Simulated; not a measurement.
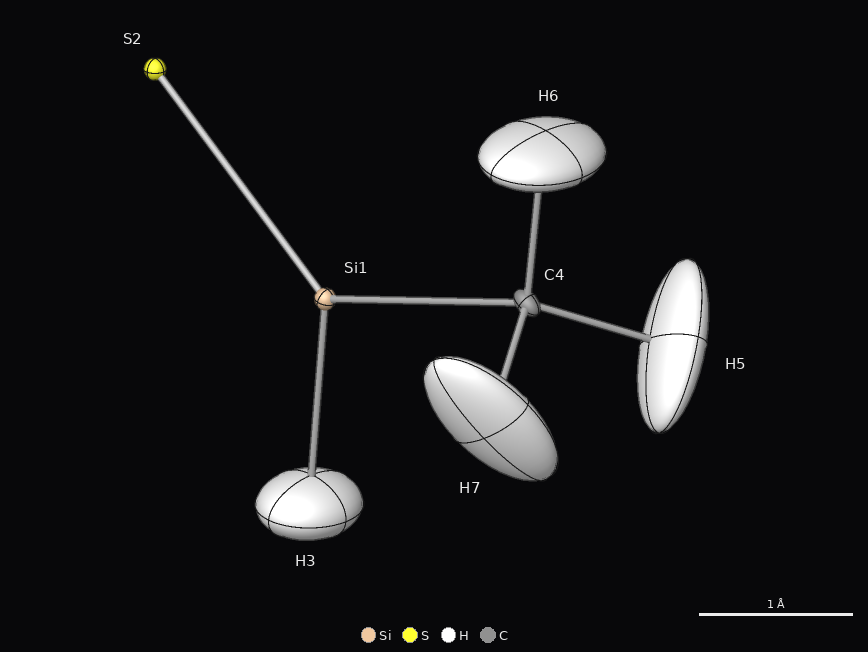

Displacement ellipsoids at the 50 % level, enlarged 1.5 times, from the internal vibrations of the free molecule (harmonic, no overall translation or rotation; no half-axis is drawn under 0.075 Å). Vibrations computed with RKS PBE0-D4/def2-TZVP. Temperature: 0 K (zero-point motion alone).

Which atom moves most?

Answer. H5, H7, with U_eq = 0.0307 Å².

Does H5 move more along its bond or across it?

Answer. Across it: the root-mean-square amplitude is 0.077 Å along the bond and up to 0.259 Å across, since bending and torsion are softer than stretching.

List U_eq and the three principal root-mean-square amplitudes for each kind of atom.

| atom | U_eq (Å²) | rms amplitudes (Å) |
| --- | --- | --- |
| Si1 | 0.00069 | 0.021, 0.024, 0.033 |
| S2 | 0.00036 | 0.013, 0.015, 0.026 |
| H3 | 0.0187 | 0.091, 0.140, 0.168 |
| C4 | 0.0012 | 0.022, 0.031, 0.048 |
| H5, H7 | 0.0307 | 0.077, 0.138, 0.259 |
| H6 | 0.0248 | 0.077, 0.155, 0.211 |

Timing: the PBE0-D4/def2-TZVP vibrational analysis behind this (7 atoms in its input) took 25 s (wall time) on 4 threads of Arm Neoverse V2. Command: `dft run in.yaml --threads 4 --pin off --events-out ev --progress --plain --max-ram 9574MiB`. The host was shared, so the time is rough. The program was a development build.
